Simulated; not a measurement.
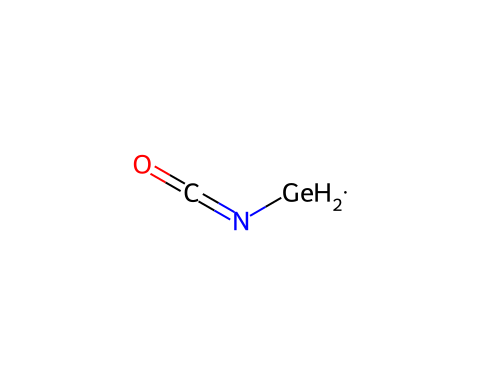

Skeletal drawing of a molecule. Charge 0, doublet.

Write the SMILES.

Answer. O=C=[N][GeH2]

What is the molecular formula?

Answer. CH2GeNO.

More results for the same structure follow; atom numbers are the same in all pictures, views and colours differ. The geometry was computed by an optimisation with PBE0-D4/def2-TZVP.

### Geometry

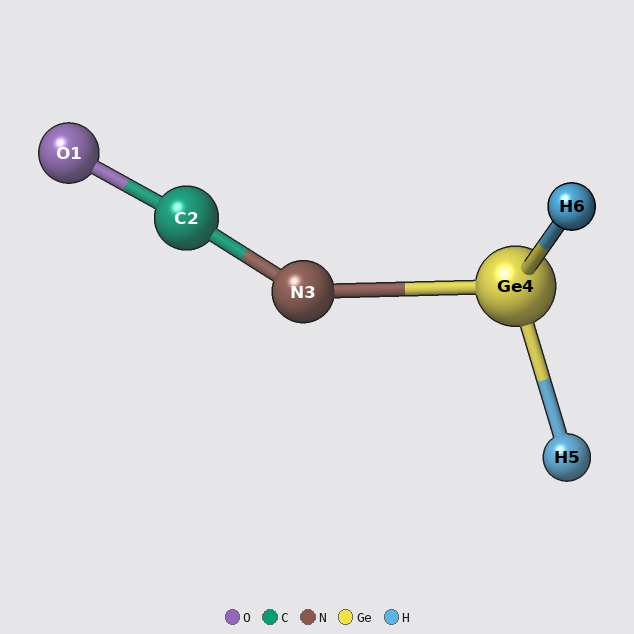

Atoms carry their numbers in the input.

List the bonds and their lengths.

| bond | length (Å) |
| --- | --- |
| O1–C2 | 1.166 |
| C2–N3 | 1.200 |
| N3–Ge4 | 1.832 |
| Ge4–H5 | 1.542 |
| Ge4–H6 | 1.546 |

### Dipole moment

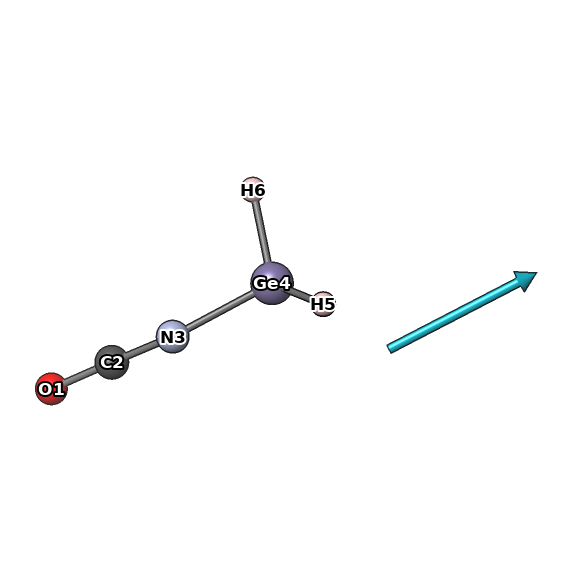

The arrow beside the molecule shows the direction of the dipole moment, from the negative to the positive end (its length means nothing). Properties computed with UKS PBE0-D4/def2-TZVP.

How large is the dipole moment?

Answer. 2.58 D; it points from the side of O1 to the side of H5 (the outermost atoms at the two ends).

### Vibrations

Harmonic vibrations computed with UKS PBE0-D4/def2-TZVP at a stationary point of the same level.

How many vibrational modes are there, and where do they lie?

Answer. 12 modes: 47, 103, 489, 632, 637, 661, 683, 836, 1458, 2080, 2130, 2374 cm⁻¹.

### Charges

The questions are on Mulliken charges. Method: UKS PBE0-D4/def2-TZVP.

List the Mulliken charges.

```tsv
atom	value (e)
O1	−0.23
C2	0.29
N3	−0.30
Ge4	0.18
H5	0.03
H6	0.03
```

Mulliken values depend strongly on the basis set and can even reverse the polarity of a bond.

Wall time of the runs with 6 atoms in the input: PBE0-D4/def2-TZVP relaxation, 51 s; PBE0-D4/def2-TZVP vibrational analysis, 65 s. They ran on 4 threads of Arm Neoverse V1. Launch command: `dft run in.yaml --threads 4 --pin off --events-out ev --progress --plain --max-ram 10444MiB`. This isn't a like-for-like benchmark. The hosts were shared, so the times are rough. The program was a development build.
